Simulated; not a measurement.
# Sr on the Pt(111) surface

Sr atoms on one face of a Pt(111) slab of four planes, one for every four atoms of the outermost plane. The atoms were relaxed with LDA. Deeper planes are drawn paler.

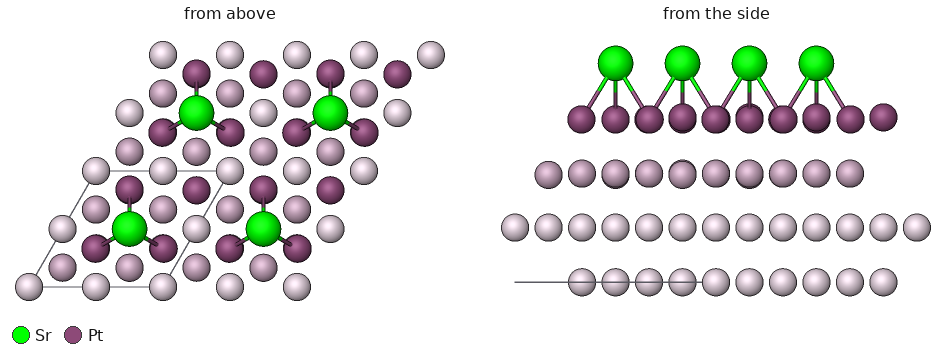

Each Sr sits in a hollow between three atoms, 2.30 Å above the outermost plane of Pt, with Sr–Pt distances of 2.84 Å. No atom of the second plane lies below it, which makes it the fcc hollow. Whether another site would be lower in energy isn't told by this run.

Measured cost: 5 min on 4 threads of Arm Neoverse V1, shared host (relaxation of atoms and DOS, LDA, SrPt16, 17 atoms, k-mesh 6×6×1, cutoff 420 eV).
